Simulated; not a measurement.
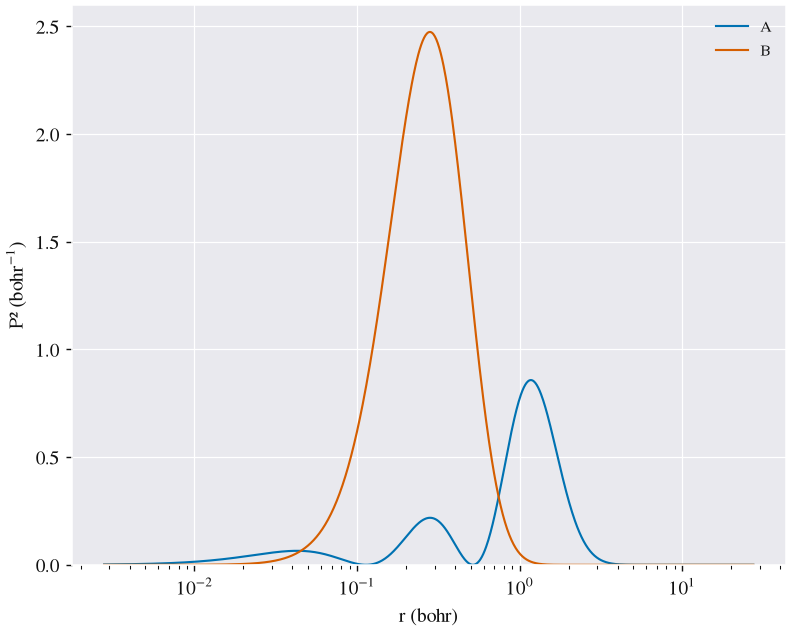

System: a free Ar atom, configuration [Ne] 3s2 3p6. Method: scalar-relativistic Kohn-Sham, LDA (Slater exchange, Perdew-Wang correlation), spin-polarised, spherical densities, finite nucleus; computed with the in-house radial solver.

```
Z 18
configuration [Ar] 4s0 3d0 4p0 4f0
relativity scalar-relativistic
functional lda,pw
spin polarised
nucleus finite rms 3.4274 fm
c 137.035999084
```

The run was one of a batch (task.json lists them), launched with:
```bash
python run_ks.py task.json out
```

The plot shows the radial probability densities P² of 3s and 2p.

Q: Which curve belongs to which orbital?

Answer: A is 3s; B is 2p. 2p: outer maximum at 0.281 bohr, ⟨r⟩ = 0.377 bohr, 0 nodes, eigenvalue −229.9 eV; 3s: outer maximum at 1.17 bohr, ⟨r⟩ = 1.41 bohr, 2 nodes, eigenvalue −24.3 eV.

Timing: the run behind this took 6.8 s on one thread (processor not recorded).
